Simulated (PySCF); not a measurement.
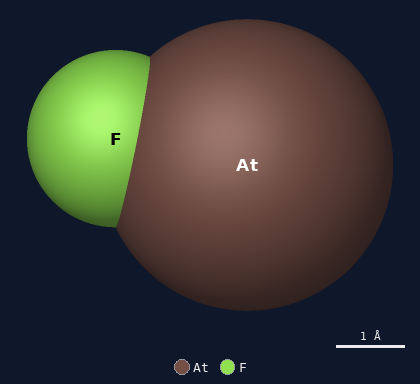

A diatomic species, drawn at its CCSD/def2-SVP (UHF) bond length. The species has charge +1 and is a spin doublet. Singly occupied orbitals: π↑. Program: PySCF 2.14.0; At def2-SVP with ECP60, F def2-SVP; scalar-relativistic core potentials.

Give the equilibrium distance, the harmonic wavenumber and the dissociation energy to ground-configuration atoms with B97-3/def2-SVP (UKS); CCSD/def2-SVP (UHF); HSE06/def2-SVP (UKS); PBE/def2-SVP (UKS).

The species is AtF(+).

```
               level  r_e (Å)  ω_e (cm⁻¹)  D_e (eV)
B97-3/def2-SVP (UKS)    1.983         654      2.25
 CCSD/def2-SVP (UHF)    1.993         626      1.59
HSE06/def2-SVP (UKS)    1.979         660      2.30
  PBE/def2-SVP (UKS)    2.006         620      2.98
```
